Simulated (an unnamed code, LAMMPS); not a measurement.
# Structural relaxation of a frame of liquid Al2O3 from 3000 K (175 atoms), part 3 of 3

Wanted: the relaxed structure of a frame of liquid Al2O3 from 3000 K (175 atoms) and its electronic structure.

unnamed code; Kohn-Sham DFT, revPBE, PAW (set soft_2), plane waves.

The cell: 70 Al and 105 O. The starting topology of bonds comes from the classical model. Only the Γ point is sampled, in a cell whose shortest periodic width is 13 Å.

So far, density (g/cm³): step 5 (distances and neighbours after relaxation) 2.78.

## Step 6: Single point at the relaxed geometry

One more single point at the end of the walk gives the fuller output and checks the residual forces.

input.yaml reads:

```yaml
crystal:
  lattice:
    - [12.8697, 0.0, 0.0]
    - [0.0, 12.8697, 0.0]
    - [0.0, 0.0, 12.8697]
  atoms:
    - { symbol: Al, position: [0.87616, 0.03145, 0.20444] }
    - { symbol: Al, position: [0.05561, 0.03427, 0.99879] }
    - { symbol: Al, position: [0.79231, 0.97087, 0.01145] }
    - { symbol: Al, position: [0.63857, 0.10099, 0.14243] }
    - { symbol: Al, position: [0.62731, 0.63871, 0.11729] }
    - { symbol: Al, position: [0.12403, 0.66908, 0.40651] }
    - { symbol: Al, position: [0.87777, 0.99076, 0.40897] }
    - { symbol: Al, position: [0.69254, 0.27318, 0.2897] }
    - { symbol: Al, position: [0.51207, 0.60353, 0.60717] }
    - { symbol: Al, position: [0.69875, 0.36374, 0.85671] }
    - { symbol: Al, position: [0.33617, 0.38549, 0.02133] }
    - { symbol: Al, position: [0.98663, 0.81564, 0.99796] }
    - { symbol: Al, position: [0.09259, 0.90984, 0.70301] }
    - { symbol: Al, position: [0.95647, 0.5042, 0.50513] }
    - { symbol: Al, position: [0.97397, 0.77415, 0.52368] }
    - { symbol: Al, position: [0.37142, 0.67542, 0.39872] }
    - { symbol: Al, position: [0.76758, 0.63722, 0.31338] }
    - { symbol: Al, position: [0.11723, 0.91997, 0.41418] }
    - { symbol: Al, position: [0.57921, 0.37025, 0.48374] }
    - { symbol: Al, position: [0.86411, 0.77453, 0.75082] }
    - { symbol: Al, position: [0.77942, 0.2187, 0.50755] }
    - { symbol: Al, position: [0.0823, 0.0866, 0.52489] }
    - { symbol: Al, position: [0.61394, 0.74643, 0.74464] }
    - { symbol: Al, position: [0.25591, 0.2853, 0.80921] }
    - { symbol: Al, position: [0.45452, 0.17265, 0.52888] }
    - { symbol: Al, position: [0.33944, 0.9112, 0.34311] }
    - { symbol: Al, position: [0.51917, 0.99245, 0.75331] }
    - { symbol: Al, position: [0.69622, 0.59911, 0.87005] }
    - { symbol: Al, position: [0.21159, 0.72982, 0.60086] }
    - { symbol: Al, position: [0.82412, 0.20686, 0.73581] }
    - { symbol: Al, position: [0.64001, 0.01667, 0.54082] }
    - { symbol: Al, position: [0.64187, 0.14069, 0.90652] }
    [... 137 atom lines left out ...]
    - { symbol: O, position: [0.93014, 0.94658, 0.99138] }
    - { symbol: O, position: [0.21627, 0.98693, 0.70152] }
    - { symbol: O, position: [0.62384, 0.0503, 0.67899] }
    - { symbol: O, position: [0.82482, 0.51842, 0.56182] }
    - { symbol: O, position: [0.56893, 0.35586, 0.81199] }
    - { symbol: O, position: [0.54429, 0.08694, 0.46934] }
kpoints:
  mp_grid: { grid: [1, 1, 1] }
hamiltonian:
  xc: revpbe
scf:
  occupations: { method: gaussian, width: 0.025 }
output:
  forces: true
  stress: true
  populations: true
  dos:
    method: { smearing: { sigma: 0.1 } }
    de: 0.1
    projected: { site_lists: { Al: [Al], O: [O] } }
  eigenvalues: true
  write_density: true
  write_potential: true
  volumetric_format: npy
  elf: true
```

Launch:

```bash
dft run input.yaml --threads 4 --pin off --max-ram 8192MiB --backend cpu --events-out ev --progress --plain --runs-dir out
```

Numbers of over 12 decimals in the logs are rounded to 6 here.

What it wrote:

```text
[...]
Crystal: 175 atoms, lattice volume = 2131.598 Å³
Basis set: ecut = 420 eV, 41851 PW (Γ), exchange–correlation on 180×180×180 points (8 copies of the dense FFT grid, shifted against one another)
Bands: 595, of which v1, the nominal top of the filled ones, is band 420 counted from 1 (419 counted from 0)
Symmetry: 1 space group operations
[...]
k-points: 1
[...]
SCF iter   1: F=—  HF=-97711.110003 eV  |F-HF|=—  |Δ(HF+E_count)|=         —  Δρ=4.15e-3  dr2=4.78e-1  ethr=1.77e-3  ⟨swp⟩=6.0  Hψ=2666  notcnv=0  defer=71
[...]
SCF iter  10: F=-97711.046093 eV  HF=-97711.046094 eV  |F-HF|=1.36e-8  |Δ(HF+E_count)|=   1.33e-7  Δρ=1.85e-6  dr2=6.02e-8  ethr=1.19e-11  ⟨swp⟩=19.0  Hψ=4927  notcnv=0
SCF 1 converged in 10 iterations: F = -97711.046093 eV  dr2 = 6.02e-8
[...]
SCF converged after 10 iterations
Free energy (F): -97711.046093 eV
[...]
Internal energy: -97711.046093 eV  (E = F + TS)
E sigma→0 (E₀):  -97711.046093 eV
Fermi energy:    6.009887 eV
[...]
--- Forces (eV/Å), atoms counted from 1 ---
  atom   1  Al    -0.00805989    -0.00420054    -0.00368934
  atom   2  Al     0.00355624    -0.01297759     0.03053310
  atom   3  Al     0.00153614     0.00506374    -0.00820647
  atom   4  Al     0.00361147    -0.00121494    -0.00777189
  atom   5  Al     0.00626912    -0.00252881     0.00402664
  atom   6  Al    -0.00830309     0.00106298    -0.00573999
  atom   7  Al    -0.00164536     0.00310022    -0.00280982
  atom   8  Al     0.00056412     0.00182165     0.01275645
  atom   9  Al     0.00191845     0.00009002     0.00179923
  atom  10  Al     0.01649531    -0.00189040     0.00703214
  atom  11  Al    -0.00200718    -0.00318538     0.00040899
  atom  12  Al    -0.00537972    -0.00596204     0.00133701
  atom  13  Al    -0.01295439     0.00948901    -0.00840754
  atom  14  Al     0.00053704    -0.01723789     0.00619634
[...]
atom 174  O     -0.00415433     0.00262025    -0.00265774
  atom 175  O     -0.00074641    -0.00503885    -0.00036680
  max |Σ_I F_I| component: 2.71e-4 eV/Å
--- Stress (GPa, compression-positive) ---
       -1.714661       0.454986       0.246995
        0.454988      -0.916395      -0.250892
        0.246998      -0.250892      -1.600656
  P = ⅓ Tr σ = -1.4106 GPa (-14.106 kbar)
--- Band table (eV) ---
[...]
--- Löwdin populations: 175 sites ---
  site symbol       q [e]
     0     Al      1.6406
     1     Al      1.6642
     2     Al      1.6073
[...]
174      O      6.8344
  spilling = 0.008532 (of n_electrons = 840.000000)
```

Wall time 46 s (4 threads of AMD EPYC 7R43, shared host); peak memory 3.3 GiB.

The run gave:

```
free energy                                      : -97711.0461 eV
free energy per atom                             : -558.3488 eV/atom
SCF cycles                                       : 10
pressure                                         : -1.411 GPa
r.m.s. force component                           : 0.00603 eV/Å
longest force                                    : 0.03756 eV/Å
Fermi energy                                     : 6.01 eV
gap (highest filled to lowest empty level) : 2.864 eV
spilling of the projection                       : 0.008532
```

Löwdin charges by element and coordination (they lack the spilled electrons, 0.041 e an atom on average):

```csv
element,coordination,atoms,mean charge (e),spread,least,most
Al,all,70,1.36,0.0293,1.29,1.48
Al,3,1,1.48,0,1.48,1.48
Al,4,42,1.37,0.0188,1.32,1.41
Al,5,25,1.34,0.0189,1.31,1.39
Al,6,2,1.31,0.0181,1.29,1.33
O,all,105,-0.840,0.0168,-0.898,-0.809
O,2,10,-0.877,0.0127,-0.898,-0.856
O,3,92,-0.836,0.0117,-0.866,-0.809
O,4,3,-0.836,0.0079,-0.847,-0.828
```

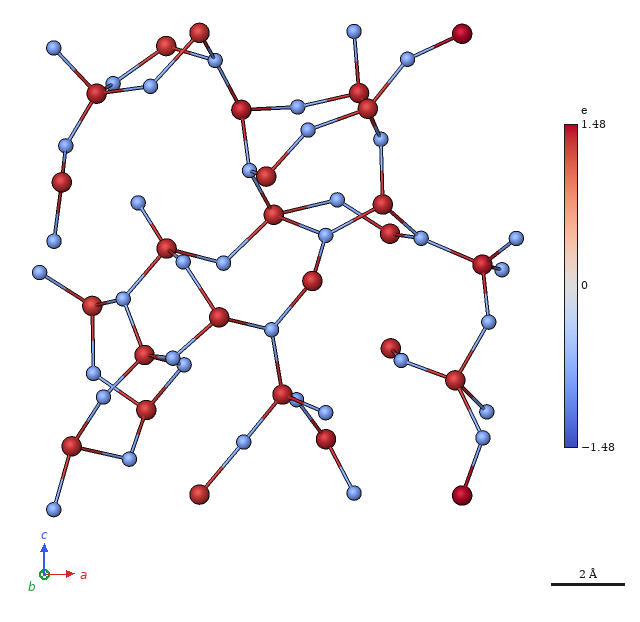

Atoms coloured by Löwdin charge. Drawn is a slice 4 Å thick, seen along the normal of the ac plane.

States in the cell by windows of 1 eV, zero at the Fermi level; the larger projections on atomic orbitals stand beside the total:

```csv
from (eV),to (eV),total,O p,Al p,Al s,O s
-18,-17,20.9,0.1,2.8,0.8,17.1
-17,-9,0.0,0.0,0.0,0.0,0.0
-9,-8,24.1,17.8,1.6,4.1,0.4
-8,-7,65.3,49.0,5.3,9.3,1.5
-7,-6,82.1,64.2,10.6,5.0,1.8
-6,-5,108.5,90.4,12.6,2.7,1.8
-5,-4,121.9,108.5,9.2,1.4,1.3
-4,-3,116.1,108.7,4.4,0.5,0.9
-3,-2,92.9,88.4,2.5,0.2,0.6
-2,-1,19.0,18.1,0.5,0.0,0.1
-1,1,0.0,0.0,0.0,0.0,0.0
1,2,2.0,0.0,0.1,1.2,0.5
2,3,7.4,1.1,2.3,2.3,1.5
3,4,18.2,2.8,6.6,4.7,3.3
4,5,34.6,5.0,16.5,6.2,4.6
```

Between -21 and -18 eV lie 189 more states.

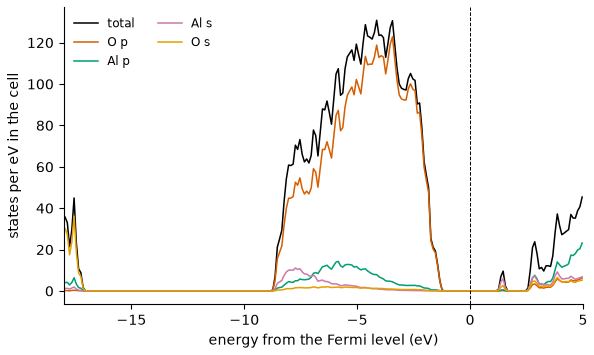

Total and projected density of states, with the broadening of the input.

The levels nearest the highest filled one (over half full), pooled over k-points and spins:

```csv
level less the highest filled one (eV),occupation
-0.43,2
-0.379,2
-0.351,2
-0.175,2
-0.156,2
0,2
2.86,0
4.15,0
4.24,0
4.31,0
4.40,0
4.59,0
```

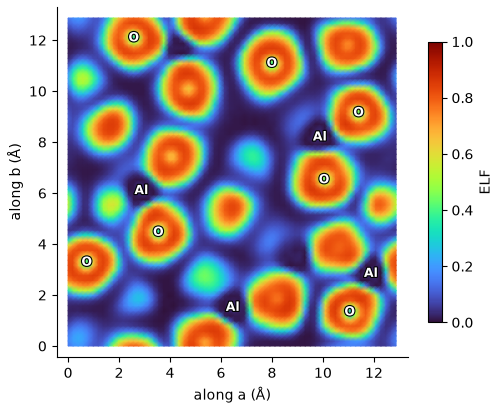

ELF in the ab plane at fractional z = 0.313, with atoms of Al and O within 0.2 Å of it. It is the smooth field of the valence electrons, not physical close to the nuclei.

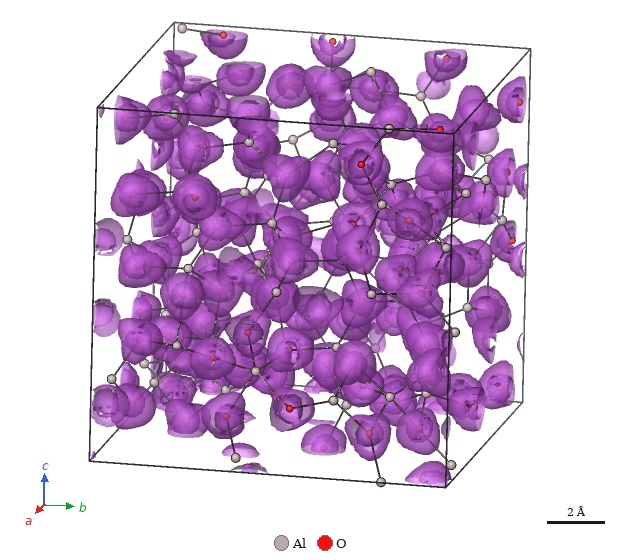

Surface of ELF = 0.79. Bonds to atoms that aren't drawn are left out.

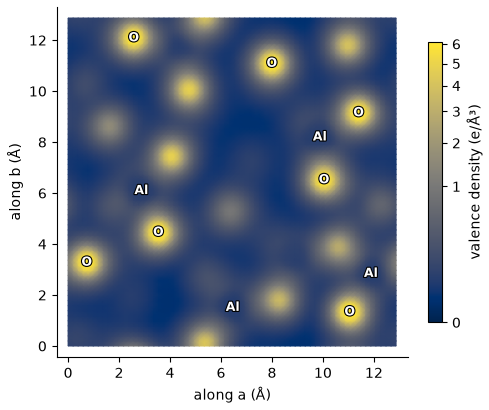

Valence density in the ab plane at fractional z = 0.313, with atoms of Al and O within 0.2 Å of it. It is the smooth field of the valence electrons, not physical close to the nuclei. The colour scale is stretched toward low values.

Mean Löwdin charges: Al +1.36, O -0.84 e (they miss 0.85 % of the electrons, so they add up to more than the cell's charge). The largest share in the top eV of filled states is O p (97 % of the projected weight), and in the lowest eV of empty states Al s (64 % of the projected weight).

The surroundings of O109, which has 2 bonded neighbours where the commonest count for O is 3, nearest first, numbered as they follow in the input and with coordinates relative to it.

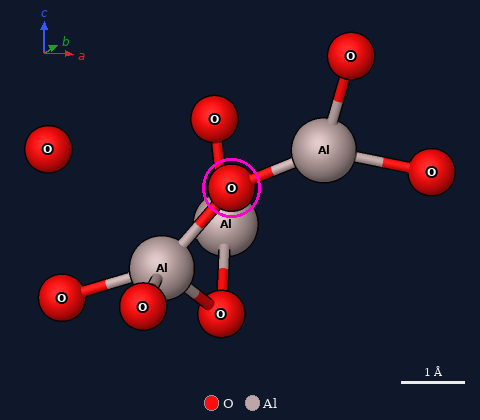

The atoms of the table, within 3.4 Å (arrows a, b, c point along x, y, z); some may hide others; the central atom is ringed.

```csv
atom,x,y,z,distance (Å),bonds,Löwdin charge (e)
O109,0.00,0.00,0.00,0.00,2,-0.86
Al45,1.53,0.14,0.69,1.68,3,1.48
Al10,-1.12,-0.20,-1.36,1.77,4,1.35
O101,-0.77,-1.99,-1.64,2.69,3,-0.85
O126,-0.65,1.29,-2.34,2.75,3,-0.82
O81,-1.30,2.72,0.55,3.06,2,-0.87
O107,2.09,-0.12,2.31,3.12,3,-0.85
O98,3.09,0.92,0.29,3.23,3,-0.86
Al28,-1.15,2.83,-1.18,3.28,4,1.38
O174,-2.79,-0.30,-1.93,3.41,2,-0.87
O76,-2.23,-2.45,0.92,3.43,3,-0.83
```

The column of bonds counts only the pairs O-Al within 2.49 Å; other neighbours, such as metal atoms beside each other in a compound, aren't counted, and periodic images can show an atom twice.

## Step 7: Changed: scf.convergence.dr2_threshold = 1e-11

Changed here: scf.convergence.dr2_threshold = 1e-11.

input.yaml reads:

```yaml
crystal:
  lattice:
    - [12.8697, 0.0, 0.0]
    - [0.0, 12.8697, 0.0]
    - [0.0, 0.0, 12.8697]
  atoms:
    [... the 175 atom lines of step 3 ...]
kpoints:
  mp_grid: { grid: [1, 1, 1] }
hamiltonian:
  xc: revpbe
scf:
  occupations: { method: gaussian, width: 0.025 }
  convergence: { dr2_threshold: 1.0e-11 }
output:
  forces: true
  stress: true
  populations: true
  dos:
    method: { smearing: { sigma: 0.08 } }
    de: 0.1
    projected: { site_lists: { Al: [Al], O: [O] } }
  eigenvalues: true
```

What it wrote:

```text
[...]
Crystal: 175 atoms, lattice volume = 2131.598 Å³
Basis set: ecut = 420 eV, 41851 PW (Γ), exchange–correlation on 180×180×180 points (8 copies of the dense FFT grid, shifted against one another)
Bands: 595, of which v1, the nominal top of the filled ones, is band 420 counted from 1 (419 counted from 0)
Symmetry: 1 space group operations
[...]
k-points: 1
[...]
SCF iter   1: F=—  HF=-97606.142807 eV  |F-HF|=—  |Δ(HF+E_count)|=         —  Δρ=5.60e-3  dr2=1.12e0  ethr=1.77e-3  ⟨swp⟩=6.0  Hψ=2671  notcnv=0  defer=67
[...]
SCF iter  18: F=—  HF=-97605.945433 eV  |F-HF|=—  |Δ(HF+E_count)|=  1.75e-10  Δρ=4.44e-8  dr2=4.78e-11  ethr=1.00e-12  ⟨swp⟩=1.0  Hψ=425  notcnv=0  defer=170
SCF iter  19: F=-97605.945433 eV  HF=-97605.945433 eV  |F-HF|=0.00e0  |Δ(HF+E_count)|=  4.37e-11  Δρ=1.55e-8  dr2=6.77e-12  ethr=1.00e-12  ⟨swp⟩=17.0  Hψ=3883  notcnv=0
SCF 1 converged in 19 iterations: F = -97605.945433 eV  dr2 = 6.77e-12
[...]
SCF converged after 19 iterations
Free energy (F): -97605.945433 eV
[...]
Internal energy: -97605.945433 eV  (E = F + TS)
E sigma→0 (E₀):  -97605.945433 eV
Fermi energy:    5.605207 eV
[...]
Σ components = -97605.945433   (vs F -97605.945433, Δ=0.00e0)
--- Forces (eV/Å), atoms counted from 1 ---
  atom   1  Al     3.19864331     3.80452387    -3.34568218
  atom   2  Al    -1.60729998     0.12544851     7.50347941
  atom   3  Al     3.20061738     3.33886825    -3.65520428
  atom   4  Al     0.29804652    -0.49593243     1.36100488
[...]
atom 175  O     -5.49643638     5.69227861    -2.32120727
  max |Σ_I F_I| component: 1.18e-4 eV/Å
--- Stress (GPa, compression-positive) ---
       12.120700      -0.226056       0.706513
       -0.226050       9.618028      -1.439636
        0.706504      -1.439649      10.554719
  P = ⅓ Tr σ = 10.7645 GPa (107.645 kbar)
--- Band table (eV) ---
[...]
--- Löwdin populations: 175 sites ---
  site symbol       q [e]
     0     Al      1.6646
     1     Al      1.6171
     2     Al      1.7384
[...]
174      O      6.8985
  spilling = 0.009061 (of n_electrons = 840.000000)
```

It took 61 s on 4 threads; peak memory 3.3 GiB.

Geometry and reference: those of the single point at the start.

Forces differ from those of the single point at the start by 0.009 meV/Å r.m.s., 3.0e-4 % of their size. It took 1.1 times the reference's time (shared host, so rough).

## Step 8: Results

```yaml
energy_change_in_the_relaxation: -600.6 meV/atom
r_m_s_displacement: 0.843 Å
largest_displacement: 2.074 Å
free_energy_per_atom: -558.3488 eV/atom
pressure: -1.411 GPa
r_m_s_force_component: 0.00603 eV/Å
spacing_of_highest_filled_and_lowest_empty_level: 2.864 eV
wall_time_of_the_4_dft_runs: 21 min
```

**Reading.** Relaxation lowers the energy by 601 meV/atom and moves atoms by 0.84 Å r.m.s.; the r.m.s. force component goes from 3.2 to 0.0060 eV/Å, the pressure goes from 11 to -1.4 GPa, and the gap from 0.901 to 2.86 eV. By the final cutoffs 35 of 303 bonded pairs parted and 40 joined. From the first step to the last the energy fell by 105.101 eV, and the largest move was 2.07 Å (O166). The O-Al bonds go from 1.886 Å (spread 0.232) to 1.856 Å (spread 0.107), and their number from 303 to 308. Counting bonds as in the table, 60 % of Al atoms have 4 and 88 % of O atoms have 3 bonded neighbours. 10 % of the oxygens bridge two formers (Al) and 0 % are non-bridging; 88 % join three; 3 % join four. Between filled and empty levels lie 2.86 eV (at Γ alone); a semilocal functional tends to put such gaps too low. In a disordered cell it changes from sample to sample and from frame to frame.

**Limits.** The network of bonds at the start is that of the classical potential that made the cell; in DFT 35 of its 303 bonded pairs passed out of the cutoffs and 40 came within them.

[Logs are printed without paths, hosts, clocks, repeated set-up lines and the standing remarks that a program may print on its own settings, such as how far it seeks lower states.]

[Hosts, paths, dates, database ids (printed as entryN), source tags and the programs' standing remarks are cut or masked in the printed files.]
